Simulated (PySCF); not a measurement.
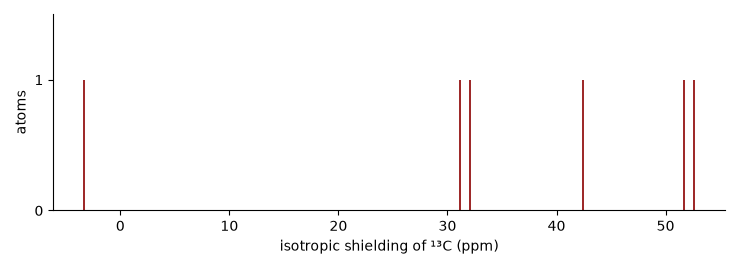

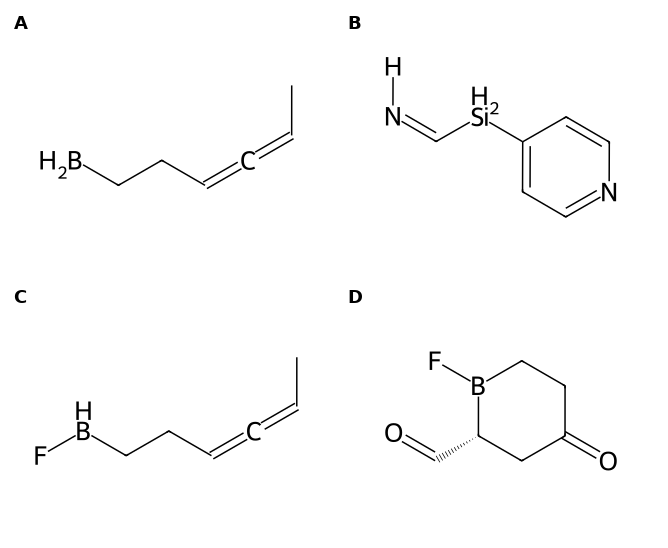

The sticks are computed shieldings of one of the molecules, for one fixed geometry (GFN2-xTB) with near-equal lines merged to their mean. Low shielding means a high chemical shift. Method: GIAO PBE0/pcSseg-1 NMR shielding, non-relativistic, gas phase (PySCF 2.14.0).

### Match the spectrum to a structure.

B, `[H]/N=C\[SiH2]c1ccncc1`. Its 6 C atoms give lines at −3.4, 31.2, 32.0, 42.4, 51.7, 52.6 ppm.

The geometry is semi-empirical. Around B, Si such bond lengths and angles can be off by a tenth of an ångström or more and by several degrees, and values that hang on the shape move with them.

Run times: 4 timed runs behind this (PBE0/pcSseg-1 NMR shielding; inputs of 17 to 18 atoms) took 24 to 55 s of wall time each, on one thread of Arm Neoverse V1 or Arm Neoverse V2. The hosts were shared, so the times are rough.
